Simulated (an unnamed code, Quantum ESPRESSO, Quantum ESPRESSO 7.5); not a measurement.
# Gate doping of honeycomb AsSb, 1 layer

Aim: where the induced charge goes and how the bands change when honeycomb AsSb, 1 layer is doped by a gate.

Main program and level: Quantum ESPRESSO 7.5; plane-wave DFT, PBE, GBRV ultrasoft pseudopotentials (geometry by the unnamed code with PAW datasets; geometry under PBE).

## 1. Set-up

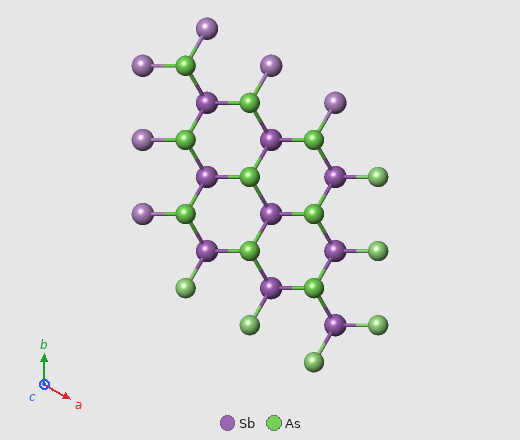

Start, viewed from above; antimony purple, arsenic green. 3×3×1 cells are drawn. Some periodic images of atoms are drawn too.

The cell holds 2 atoms: 1 Sb and 1 As. Cell: a = 3.860 Å, b = 3.860 Å, c = 23.520 Å, α = 90.0°, β = 90.0°, γ = 120.0°. It derives from AsSb. Vacuum lies along c.

Coordinates:

```cif
data_structure
_symmetry_space_group_name_H-M 'P 1'
_symmetry_Int_Tables_number 1
_cell_length_a 3.8600
_cell_length_b 3.8600
_cell_length_c 23.5200
_cell_angle_alpha 90.000
_cell_angle_beta 90.000
_cell_angle_gamma 120.000
_cell_volume 303.49
loop_
_atom_site_label
_atom_site_type_symbol
_atom_site_fract_x
_atom_site_fract_y
_atom_site_fract_z
_atom_site_occupancy
Sb1 Sb 0.66667 0.33333 0.46769 1
As2 As 0.33333 0.66667 0.53231 1
```

This sheet is a model structure: its symmetry is held, and its stability is not tested here.

## 2. Geometry from the unnamed code

A relaxation in the unnamed code fixes the structure of this slab for the runs on it.

input.yaml

```yaml
crystal:
  lattice:
    - [3.86, 0.0, 0.0]
    - [-1.93, 3.3428580586, 0.0]
    - [0.0, 0.0, 23.52]
  atoms:
    - { symbol: Sb, position: [0.6666666667, 0.3333333333, 0.4676870748] }
    - { symbol: As, position: [0.3333333333, 0.6666666667, 0.5323129252] }
kpoints:
  mp_grid: { grid: [12, 12, 1] }
hamiltonian:
  xc: pbe
scf:
  occupations: { method: fermi_dirac, width: 0.05 }
  convergence: { dr2_threshold: 1.0e-08 }
efield:
  axis: 3
  dipole_correction: true
  ramp_position: 0.97
  ramp_width: 0.04
relax:
  f_tol: 0.01
  cell: { fix: [c, alpha, beta] }
output:
  write_potential: true
  write_density: true
  volumetric_format: npy
```

Command:

```console
$ dft run input.yaml --threads 4 --pin off --max-ram 8192MiB --backend cpu --events-out ev --progress --plain --runs-dir out
```

Numbers of over 12 decimals in the logs are rounded to 6 here.

What it wrote:

```text
Warning: relax.cell: scf.convergence.dr2_threshold = 1e-8 eV is looser than the 2e-10 eV advised for a relaxation that steers and ends on the stress (1e-10 eV for each atom of the cell: 2). What an SCF threshold leaves in a stress goes as its square root, and in the free energy as the threshold itself, and one threshold admits the most on a small cell: [figures from the program's tests cut] Set scf.convergence.dr2_threshold to 2e-10 eV or tighter. The threshold is an SCF's pass mark: one that does not reach it within its budget of iterations ends unconverged, or closes short of it on a stop that the run arms, and scf.convergence.dr2_threshold's page says what that costs each kind of run
Engine: dft, aarch64-unknown-linux-gnu
Pseudopotentials: kind: paw
Pseudopotential: Sb, paw, valence charge 15, recommended cutoff 420 eV (normal), Sb.paw
Pseudopotential: As, paw, valence charge 15, recommended cutoff 420 eV (normal), As.paw
Functional definition: PBE
  parameter kappa = 0.804
  parameter beta = 0.066725
  exchange = pbe_x(kappa = kappa, mu = beta*pi^2/3)
  correlation = pbe_c(beta = beta)
Crystal: 2 atoms, lattice volume = 303.489 Å³
Basis set: ecut = 420 eV, 5983 PW (Γ), exchange–correlation on 54×54×320 points (8 copies of the dense FFT grid, shifted against one another)
Bands: 19, of which v1, the nominal top of the filled ones, is band 15 counted from 1 (14 counted from 0)
Symmetry: 6 space group operations
Space group: P3m1 (ITA 156), of the structure as read, at distance tolerance 6.7e-5 Å
k-points: 19 of 144 (time reversal used)
Non-local potential: Sb, projectors of the file, l = 0: 2, l = 1: 2, l = 2: 2, l = 3: 2
Non-local potential: As, projectors of the file, l = 0: 2, l = 1: 2, l = 2: 3, l = 3: 1
PAW form: soft (Blöchl's): semilocal exchange-correlation on the pseudo side does not see the compensation charge
PAW one-centre angular grid: Sb, 590 points (default); XC on 64 Gauss nodes
PAW one-centre angular grid: As, 590 points (default); XC on 64 Gauss nodes
Initial density: superposition of atomic densities (neutral atoms: chi_scale 0, normalization atom), corrected by the library's trained network
Initial wavefunctions: pseudopotential atomic-orbital guess
Functional: x = pbe(κ = 0.804, μ = 0.219515), c = pbe(β = 0.066725)
SCF iter   1: F=—  HF=-11340.541894 eV  |F-HF|=—  |Δ(HF+E_count)|=         —  Δρ=1.34e-3  dr2=4.89e-2  ethr=1.77e-3  p=-0.046 e·Å  D=-2.76e-2 V/Å  ΔV_dip=0.65 eV  dr2_dipole=8.66e-3  V_vac-E_F(+/−)=4.79/4.14 eV  ⟨swp⟩=8.3  Hψ=2226  notcnv=0
efield: sawtooth ramp at fractional position 0.9700 (set: `efield.ramp_position`, or a place that a band, a saddle search or an elastic batch's reference lends), width 0.0400; the density the first Hamiltonian is built on has a dipole p = -0.046 e·Å; the dipole correction subtracts the counter field D = -2.76e-2 V/Å, which shifts the + side's vacuum level by +0.65 eV against the − side's; the planar-averaged density in the ramp window peaks in size at 1.5e-6 e/Å³
preconditioner: auto → none  [insulator: Δε(μ)=1.442 eV  Ē_g=8.524 eV  σ=0.050 eV  W_gap=1.00  n_scr=12 (ndim 8)  ℏωp=6.7 eV  f_vac=0.760  D(μ)=0.00/eV (n_scr^D=0)  ε∞_Penn≈1.6]
SCF iter   2: F=—  HF=-11340.604249 eV  |F-HF|=—  |Δ(HF+E_count)|=   6.24e-2  Δρ=4.07e-3  dr2=5.13e-1  ethr=1.63e-4  p=0.039 e·Å  D=2.32e-2 V/Å  ΔV_dip=-0.55 eV  dr2_dipole=8.90e-2  V_vac-E_F(+/−)=4.22/4.76 eV  ⟨swp⟩=3.9  Hψ=877  notcnv=0
SCF iter   3: F=—  HF=-11340.537161 eV  |F-HF|=—  |Δ(HF+E_count)|=   6.71e-2  Δρ=3.41e-4  dr2=5.13e-4  ethr=1.63e-4  p=-0.026 e·Å  D=-1.54e-2 V/Å  ΔV_dip=0.36 eV  dr2_dipole=1.13e-5  V_vac-E_F(+/−)=4.61/4.25 eV  ⟨swp⟩=4.1  Hψ=985  notcnv=0
SCF iter   4: F=—  HF=-11340.537892 eV  |F-HF|=—  |Δ(HF+E_count)|=   7.30e-4  Δρ=2.54e-4  dr2=2.70e-4  ethr=1.71e-6  p=-0.025 e·Å  D=-1.50e-2 V/Å  ΔV_dip=0.35 eV  dr2_dipole=7.85e-6  V_vac-E_F(+/−)=4.57/4.22 eV  ⟨swp⟩=2.4  Hψ=773  notcnv=0
SCF iter   5: F=—  HF=-11340.537738 eV  |F-HF|=—  |Δ(HF+E_count)|=   1.54e-4  Δρ=7.23e-5  dr2=2.79e-5  ethr=8.99e-7  p=-0.025 e·Å  D=-1.49e-2 V/Å  ΔV_dip=0.35 eV  dr2_dipole=1.10e-6  V_vac-E_F(+/−)=4.57/4.22 eV  ⟨swp⟩=2.0  Hψ=643  notcnv=0
SCF iter   6: F=—  HF=-11340.537729 eV  |F-HF|=—  |Δ(HF+E_count)|=   8.72e-6  Δρ=3.56e-5  dr2=7.09e-6  ethr=9.30e-8  p=-0.025 e·Å  D=-1.50e-2 V/Å  ΔV_dip=0.35 eV  dr2_dipole=2.75e-7  V_vac-E_F(+/−)=4.58/4.22 eV  ⟨swp⟩=2.0  Hψ=551  notcnv=0
SCF iter   7: F=—  HF=-11340.537736 eV  |F-HF|=—  |Δ(HF+E_count)|=   6.41e-6  Δρ=1.03e-5  dr2=6.33e-7  ethr=2.36e-8  p=-0.025 e·Å  D=-1.50e-2 V/Å  ΔV_dip=0.35 eV  dr2_dipole=4.57e-8  V_vac-E_F(+/−)=4.58/4.22 eV  ⟨swp⟩=2.0  Hψ=551  notcnv=0
SCF iter   8: F=—  HF=-11340.537736 eV  |F-HF|=—  |Δ(HF+E_count)|=   1.24e-7  Δρ=2.39e-6  dr2=3.13e-8  ethr=2.11e-9  p=-0.025 e·Å  D=-1.50e-2 V/Å  ΔV_dip=0.35 eV  dr2_dipole=1.15e-9  V_vac-E_F(+/−)=4.58/4.22 eV  ⟨swp⟩=2.0  Hψ=550  notcnv=0
SCF iter   9: F=-11340.537736 eV  HF=-11340.537736 eV  |F-HF|=1.35e-9  |Δ(HF+E_count)|=   6.30e-9  Δρ=2.85e-7  dr2=3.22e-10  ethr=3.33e-11  p=-0.025 e·Å  D=-1.50e-2 V/Å  ΔV_dip=0.35 eV  dr2_dipole=9.29e-12  V_vac-E_F(+/−)=4.58/4.22 eV  ⟨swp⟩=9.1  Hψ=2121  notcnv=0
SCF 1 converged in 9 iterations: F = -11340.537736 eV  dr2 = 3.22e-10
  greatest PAW one-centre occupation: 0.999 electrons in one spin orbital (limit 2), on the As atom at site 1 (counted from 0), in its partial waves of l = 2
relax step   1: F+E_penalty+E_count = -11340.53773559 eV  Δ(F+E_penalty+E_count) = +0.000e0 eV  max|allowed force component| = 9.859e-2 eV/Å  Δτ_max = 0.0000 Å  P = -0.026 GPa  Ω = 303.489 Å³  fix = [c, alpha, beta]  reactions: c -0.079 GPa  (9 SCF iters, accepted)
Crystal: 2 atoms, lattice volume = 304.926 Å³
Basis set: ecut = 420 eV, 6007 PW (Γ), exchange–correlation on 54×54×320 points (8 copies of the dense FFT grid, shifted against one another)
Initial density: handed on by an earlier stage of this run
Initial wavefunctions: those handed on with the density
iter 1 solved again at ethr=7.08e-6 eV; its pass at ethr=3.10e-3 eV (dr2=2.13e-3 eV) is discarded
SCF iter   1: F=—  HF=-11340.534870 eV  |F-HF|=—  |Δ(HF+E_count)|=         —  Δρ=6.37e-4  dr2=2.12e-3  ethr=7.08e-6  p=-0.025 e·Å  D=-1.50e-2 V/Å  ΔV_dip=0.35 eV  dr2_dipole=1.69e-5  V_vac-E_F(+/−)=4.63/4.28 eV  ⟨swp⟩=2.8  Hψ=2296  notcnv=0
[...]
preconditioner: auto → none  [insulator: Δε(μ)=1.508 eV  Ē_g=8.598 eV  σ=0.050 eV  W_gap=1.00  n_scr=12 (ndim 8)  ℏωp=6.7 eV  f_vac=0.759  D(μ)=0.00/eV (n_scr^D=0)  ε∞_Penn≈1.6]
SCF iter   2: F=—  HF=-11340.538325 eV  |F-HF|=—  |Δ(HF+E_count)|=   3.08e-4  Δρ=2.64e-4  dr2=4.54e-4  ethr=3.70e-6  p=-0.027 e·Å  D=-1.60e-2 V/Å  ΔV_dip=0.38 eV  dr2_dipole=6.82e-5  V_vac-E_F(+/−)=4.62/4.24 eV  ⟨swp⟩=2.0  Hψ=513  notcnv=0
SCF iter   3: F=—  HF=-11340.538532 eV  |F-HF|=—  |Δ(HF+E_count)|=   2.07e-4  Δρ=2.68e-4  dr2=2.07e-3  ethr=1.51e-6  p=-0.021 e·Å  D=-1.25e-2 V/Å  ΔV_dip=0.29 eV  dr2_dipole=3.56e-4  V_vac-E_F(+/−)=4.58/4.29 eV  ⟨swp⟩=2.0  Hψ=513  notcnv=0  recentre
SCF iter   4: F=—  HF=-11340.538264 eV  |F-HF|=—  |Δ(HF+E_count)|=   2.68e-4  Δρ=1.12e-4  dr2=2.47e-5  ethr=1.51e-6  p=-0.025 e·Å  D=-1.51e-2 V/Å  ΔV_dip=0.35 eV  dr2_dipole=1.75e-6  V_vac-E_F(+/−)=4.61/4.25 eV  ⟨swp⟩=2.0  Hψ=404  notcnv=0
SCF iter   5: F=—  HF=-11340.538260 eV  |F-HF|=—  |Δ(HF+E_count)|=   4.17e-6  Δρ=1.84e-5  dr2=5.38e-7  ethr=8.22e-8  p=-0.025 e·Å  D=-1.49e-2 V/Å  ΔV_dip=0.35 eV  dr2_dipole=6.46e-10  V_vac-E_F(+/−)=4.61/4.26 eV  ⟨swp⟩=2.3  Hψ=469  notcnv=0
SCF iter   6: F=—  HF=-11340.538269 eV  |F-HF|=—  |Δ(HF+E_count)|=   9.31e-6  Δρ=3.33e-6  dr2=2.96e-8  ethr=1.79e-9  p=-0.025 e·Å  D=-1.48e-2 V/Å  ΔV_dip=0.35 eV  dr2_dipole=7.27e-10  V_vac-E_F(+/−)=4.61/4.26 eV  ⟨swp⟩=2.0  Hψ=646  notcnv=0
SCF iter   7: F=-11340.538269 eV  HF=-11340.538269 eV  |F-HF|=5.32e-9  |Δ(HF+E_count)|=   3.48e-8  Δρ=1.52e-6  dr2=4.37e-9  ethr=3.33e-11  p=-0.025 e·Å  D=-1.48e-2 V/Å  ΔV_dip=0.35 eV  dr2_dipole=5.36e-11  V_vac-E_F(+/−)=4.61/4.26 eV  ⟨swp⟩=9.1  Hψ=2503  notcnv=0
SCF 3 converged in 7 iterations: F = -11340.538269 eV  dr2 = 4.37e-9
relax step   3: F+E_penalty+E_count = -11340.53826939 eV  Δ(F+E_penalty+E_count) = -5.338e-4 eV  max|allowed force component| = 1.817e-3 eV/Å  Δτ_max = 0.0055 Å  P = +0.007 GPa  Ω = 304.144 Å³  energy of the carried Pulay correction = -2.103e-5 eV  fix = [c, alpha, beta]  reactions: c +0.001 GPa  (7 SCF iters, accepted)
Initial wavefunctions: pseudopotential atomic-orbital guess (no wavefunctions were taken with the density)
iter 1 solved again at ethr=8.27e-7 eV; its pass at ethr=3.10e-3 eV (dr2=2.48e-4 eV) is discarded
SCF iter   1: F=—  HF=-11340.538277 eV  |F-HF|=—  |Δ(HF+E_count)|=         —  Δρ=2.99e-6  dr2=8.30e-9  ethr=8.27e-7  p=-0.025 e·Å  D=-1.48e-2 V/Å  ΔV_dip=0.35 eV  dr2_dipole=1.11e-10  V_vac-E_F(+/−)=4.61/4.26 eV  ⟨swp⟩=3.0  Hψ=3103  notcnv=0
efield: sawtooth ramp at fractional position 0.9700 (set: `efield.ramp_position`, or a place that a band, a saddle search or an elastic batch's reference lends), width 0.0400; the density the first Hamiltonian is built on has a dipole p = -0.025 e·Å; the dipole correction subtracts the counter field D = -1.48e-2 V/Å, which shifts the + side's vacuum level by +0.35 eV against the − side's; the planar-averaged density in the ramp window peaks in size at 1.3e-7 e/Å³
eigensolver tolerance schedule: the retry pair's looser diagonalisation over-reported the residual by 29887.67 of it (diagonalisation noise at an unbounded share of the residual, at the tolerance the schedule requests for it); recorded, not acted on — ethr = c·dr2/N_el stays at c = 1.0e-1
preconditioner: auto → none  [insulator: Δε(μ)=1.501 eV  Ē_g=8.591 eV  σ=0.050 eV  W_gap=1.00  n_scr=12 (ndim 8)  ℏωp=6.7 eV  f_vac=0.760  D(μ)=0.00/eV (n_scr^D=0)  ε∞_Penn≈1.6]
SCF iter   2: F=—  HF=-11340.538288 eV  |F-HF|=—  |Δ(HF+E_count)|=   1.11e-5  Δρ=1.06e-6  dr2=1.77e-9  ethr=2.77e-11  p=-0.025 e·Å  D=-1.48e-2 V/Å  ΔV_dip=0.35 eV  dr2_dipole=2.44e-10  V_vac-E_F(+/−)=4.61/4.26 eV  ⟨swp⟩=10.2  Hψ=3185  notcnv=0
SCF iter   3: F=-11340.538292 eV  HF=-11340.538290 eV  |F-HF|=1.68e-6  |Δ(HF+E_count)|=   2.03e-6  Δρ=7.33e-7  dr2=6.11e-9  ethr=5.90e-12  p=-0.025 e·Å  D=-1.48e-2 V/Å  ΔV_dip=0.35 eV  dr2_dipole=1.02e-9  V_vac-E_F(+/−)=4.61/4.26 eV  ⟨swp⟩=6.7  Hψ=2219  notcnv=0
SCF 4 converged in 3 iterations: F = -11340.538292 eV  dr2 = 6.11e-9
relax step   4: F+E_penalty+E_count = -11340.53829197 eV  Δ(F+E_penalty+E_count) = -2.258e-5 eV  max|allowed force component| = 1.794e-3 eV/Å  Δτ_max = 0.0000 Å  P = +0.007 GPa  Ω = 304.144 Å³  fix = [c, alpha, beta]  reactions: c +0.001 GPa  stress off target by 1.05e-2 GPa on what of the cell is left free  SCF on the basis re-selected at this cell (its energy is not comparable with the rows above)  (3 SCF iters)
basis re-selected at this cell: Δ(F+E_penalty+E_count) = -2.258e-5 eV, ΔP = -0.000 GPa vs the last step (what re-selecting the basis moved, of the pressure what is left beyond the Pulay correction that the steps carried, after the strain that the cell walked since its last selection, with what the two solves' SCF thresholds leave and, on support functions, any second-order correction that the steps lacked; it is no m [...]
WARN: The output density's exchange-correlation potential varies sharply where the density is thin. Do not read a vacuum level from v_tot or v_xc, or from such a field of the output density. On a cell that repeats whose density bears no net charge and no dipole along the vacuum's axis use v_es (v_loc + v_h of the components); under efield.dipole_correction with no amplitude use v_es + v_field, which holds any externa [...]
SCF converged after 3 iterations
Free energy (F): -11340.538292 eV
Harris-Foulkes:  -11340.538290 eV  (|F-HF|=1.68e-6)
Internal energy: -11340.538292 eV  (E = F + TS)
E sigma→0 (E₀):  -11340.538292 eV
Entropy (-TS):   -0.000000 eV (-0.000 meV/atom)
Fermi energy:    -1.943947 eV
Dipole field:    D = -0.014872 V/Å  (p = -0.024996 e·Å, saw-weighted, corrected)
Work function:   Φ+ = 4.6060 eV   Φ− = 4.2562 eV
Levels:          The Fermi level and band energies are counted from a zero that moves with the ramp; work functions are not
--- Per-component energies (eV) ---
  E_band       = -760.967764
  E_kinetic    = 308.275169
  E_local      = -22011.285066  (includes V_loc(G=0)·N_el)
  E_nonlocal   = -308.606413
  E_hartree    = 10842.935385
  E_xc         = -216.681988
  E_vxc        = -173.986952  (∫ρ·V_xc dr)
  E_paw        = -6409.864637  (= ΣΔE_a)
  E_vpaw       = -261.339645  (= ΣTr[D̂ρ^β])
  E_aug_tail   = 0.000007  (compensation charges beyond the density's cutoff)
  E_efield     = 0.000186  (sawtooth field / dipole correction)
  E_vefield    = 0.105306  (∫n·V_field dr)
  E_ewald      = 6454.689065
  E_smearing   = -0.000000  (= −TS)
  E_closure    = -0.000000  (closes the sum)
  Σ components = -11340.538292   (vs F -11340.538292, Δ=0.00e0)
--- Forces (eV/Å), atoms counted from 1 ---
  atom   1  Sb    -0.00000000    -0.00000000    -0.00179080
  atom   2  As    -0.00000000     0.00000000     0.00179740
  max |Σ_I F_I| component: 6.59e-6 eV/Å
--- Stress (GPa, compression-positive) ---
        0.010452      -0.000000       0.000000
       -0.000000       0.010452      -0.000000
       -0.000000      -0.000000       0.001399
  P = ⅓ Tr σ = 0.0074 GPa (0.074 kbar)
--- Band table (eV; the first three rows and the last of 19) ---
  k-point 0: bands = [... 11 lower, -9.3441, -3.1871, -2.6662, -2.6662, -0.9202, 0.6504, 0.6504, 1.8658]
  k-point 1: bands = [... 11 lower, -9.3356, -3.4309, -3.1491, -2.8394, -0.3564, 0.4833, 0.8177, 1.9764]
  k-point 2: bands = [... 11 lower, -9.3474, -4.5738, -3.2320, -3.0751, -0.5571, 0.9621, 1.1467, 2.2798]
  k-point 18: bands = [... 11 lower, -11.0643, -6.4844, -4.6544, -4.3046, -0.8919, 1.0952, 1.7695, 4.7209]
--- Relaxed structure (3 steps of the walk, 2 accepted, 1 SCFs on fresh bases) ---
  F+E_penalty+E_count = -11340.53829197 eV   max|allowed force component| = 1.794e-3 eV/Å   (the final SCF, on the basis selected at the relaxed cell)
  cell:  # Å, volume = 304.1437 Å³
    - [3.864163, 0, 0]
    - [-1.932082, 3.346463, 0]
    - [0, 0, 23.52]
  atoms:
    - { symbol: Sb, position: [0.666667, 0.333333, 0.467921] }
    - { symbol: As, position: [0.333333, 0.666667, 0.532079] }
```

It took 8.1 s on 4 threads of Arm Neoverse V2, shared host; peak memory 0.58 GiB.

Step by step:

| step | energy less that of the first step (eV) | largest force component (eV/Å) | pressure (GPa) | volume (Å³) |
| --- | --- | --- | --- | --- |
| 1 | 0.0000 | 0.0986 | -0.03 | 303.49 |
| 2 | 0.0036 | 0.2932 | 0.13 | 304.93 |
| 3 | -0.0005 | 0.0018 | 0.01 | 304.14 |
| 4* | -0.0006 | 0.0018 | 0.01 | 304.14 |

Relaxation steps marked * repeat the geometry before them on a plane-wave basis chosen anew for their cell, so energy and pressure can jump there. Relaxation step 2 was tried and not accepted.

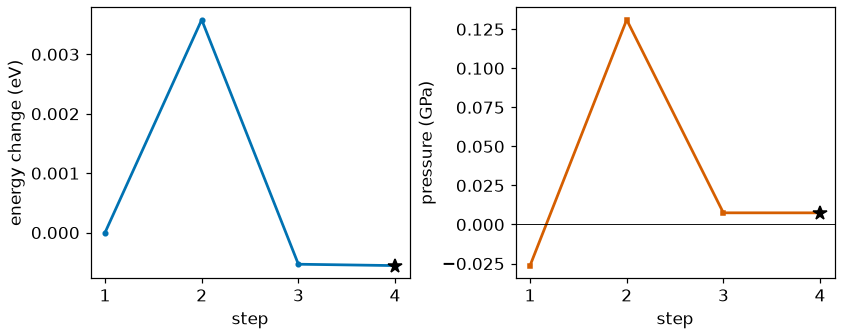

Energy and pressure along the relaxation. Stars mark steps on a basis chosen anew.

| cell as run | before | after | change |
| --- | --- | --- | --- |
| a (Å) | 3.860 | 3.864 | +0.1 % |
| b (Å) | 3.860 | 3.864 | +0.1 % |

The relaxed structure:

```
Sb As
1.0
     3.86416    0.00000    0.00000
    -1.93208    3.34646    0.00000
     0.00000    0.00000   23.52000
Sb As
1 1
Direct
  0.66667 0.33333 0.46792
  0.33333 0.66667 0.53208
```

Numbers from this step:

* free energy: -11340.5383 eV
* Fermi energy: -1.944 eV
* gap by band count: 1.501 eV
* symmetry operations: 6
* dipole along the normal: -0.02500 e·Å
* vacuum level at the upper face over a Fermi level inside the gap: 4.606 eV
* vacuum level at the lower face over a Fermi level inside the gap: 4.256 eV

(Continued in part 2 of 7.)

[Logs are printed without paths, hosts, clocks, repeated set-up lines and the standing remarks that a program may print on its own settings, such as how far it seeks lower states.]

[Hosts, paths, dates, database ids (printed as entryN), source tags and the programs' standing remarks are cut or masked in the printed files.]

[Maps of the electrostatic potential energy from the unnamed code leave out the sawtooth potential of an applied field or a dipole correction, so their vacuum need not be flat; planar profiles and work functions include it.]
